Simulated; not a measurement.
```xyz
5
charge 1, multiplicity 1
Si    0.5725    1.3945    0.1338
C     0.1297   -0.4401    0.1399
Cl   -0.7114   -1.0889    1.4088
Cl    0.7247   -1.4468   -1.0308
H    -0.7155    1.5814   -0.6518
```

What structure does this define?

The species is CHCl2Si(+). Its SMILES string is `[SiH+]=C(Cl)Cl`. Among its groups: C–Cl bond, Si–H bond. This geometry has Cs symmetry. Coordination: 1 Si bent; 1 C trigonal planar.

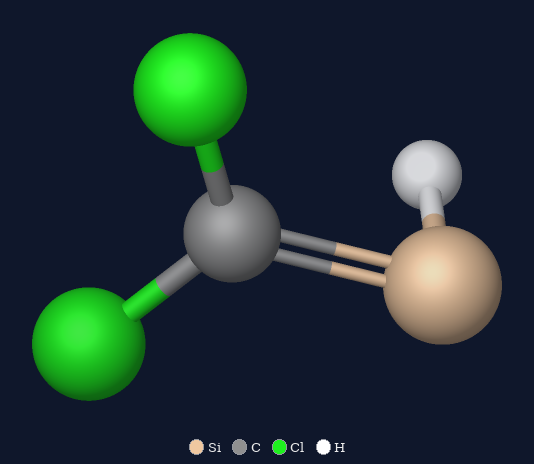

Simulated data, not a measurement (program: the program).

The PBE-D4/def2-TZVPP run behind this (5 atoms in its input) took 2.1 s of wall time on 2 threads of Arm Neoverse V2. The host was shared with other jobs. The program was a development build.
